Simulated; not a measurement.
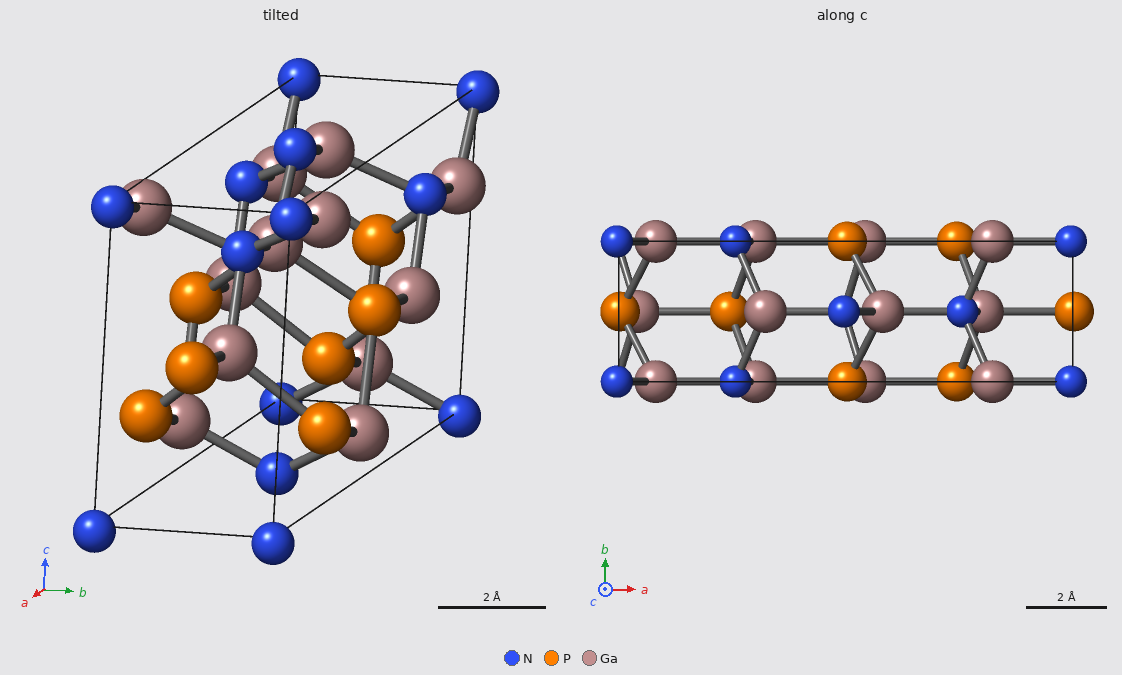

This ball-and-stick model is shown slightly off an axis and along the c axis. One conventional unit cell is framed, with atoms on its boundary repeated.

Ga₂PN, space group Cm (No. 8), a = 11.61 Å, b = 3.52 Å, c = 6.11 Å, α = 90.00°, β = 100.67°, γ = 90.00°.

Method used: difference of finished runs, DFT, PBE with spin-orbit coupling, plane waves, PAW. It ran with a basis cut at 420 eV.

### How large a gap does the method give, if there is one?

A semiconductor at this level, with a gap of 0.30 eV.

The structure comes from a structure type filled with these elements by a generator (whether the compound takes this form wasn't checked). Earlier steps of the study, as a rule a relaxation of our own, may have changed the cell and positions, so they can lie some per cent off the listed ones. It was the input of a calculation with the program.
